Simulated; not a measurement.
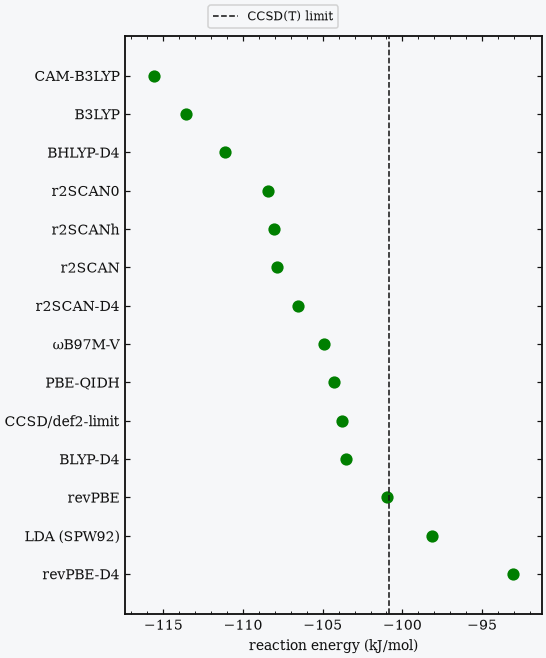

Electronic reaction energy of CH₅ClSSi (S[SiH2]CCl) + H₂O (O) → SiH₄SO (O[SiH2]S) + CH₃Cl (CCl) (SMILES in brackets) at several levels (functionals in def2-TZVPP unless a basis is named), isolated molecules at PBE0-D4 triple-zeta geometries, minima by their frequencies, no zero-point or thermal terms. The line is frozen-core CCSD(T) at the basis limit (MP2 extrapolated from triple and quadruple zeta, plus CCSD(T) less MP2 in a smaller set). PBE-QIDH holds a correlation term that converges slowly with the basis, so part of the distance to the limit is basis error. No dispersion term is added to CAM-B3LYP, B3LYP, r2SCAN0, r2SCANh, r2SCAN, PBE-QIDH and revPBE.

**Which level comes closest to the line (CCSD(T) limit), and which misses most?**

Closest revPBE (−100.9 kJ/mol), against −100.8 kJ/mol; farthest CAM-B3LYP (−115.6 kJ/mol).

**What do zero-point energy and temperature add?**

Zero-point change 6.0 kJ/mol; at 298.15 K and 1 bar the CCSD(T) limit plus thermal terms gives an enthalpy of reaction of −98.3 and a free energy of −98.5 kJ/mol (harmonic PBE0-D4 modes, ideal gas).

Note: one conformer of each flexible molecule.
